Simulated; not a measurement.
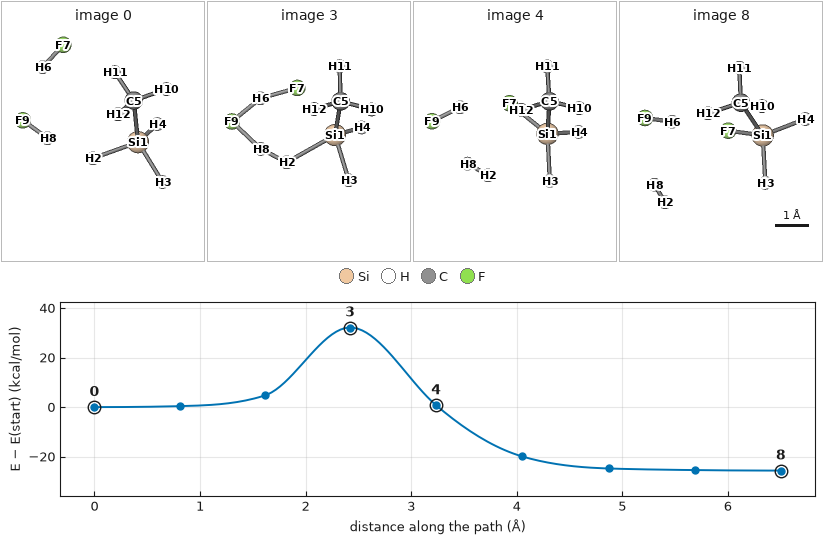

NEB run on CH8F2Si. Images are numbered from 0 (start) to 8 (end). Style: ball-and-stick. Shown at a tilt.

Method: RKS CAM-B3LYP-D4/def2-mTZVP. Settings: 7 movable images; climbing image; force threshold 0.05 eV/Å; iteration limit 60; starting path through a guess of the saddle point.

Describe the mechanism and the energy profile.

Answer. Breaking: H6–F7 (0.94 → 1.16 at the top → 1.73 Å), H8–F9 (0.95 → 1.27 at the top → 2.51 Å), Si1–H2 (1.50 → 1.69 at the top → 3.81 Å). Forming: H2–H8 (1.55 → 0.91 at the top → 0.75 Å), H6–F9 (1.73 → 1.12 at the top → 0.94 Å), Si1–F7 (3.77 → 1.99 at the top → 1.64 Å). The energy climbs by 32.1 kcal/mol to image 3 and then falls by 57.8 kcal/mol, so the end point sits at −25.6 kcal/mol. The band is converged. At the top, the vibrational analysis gives one imaginary mode (1194i cm⁻¹), as a transition state must have.

Cost: 7.3 min on 4 threads of Arm Neoverse N1, on a shared host, peak memory 0.27 GiB.
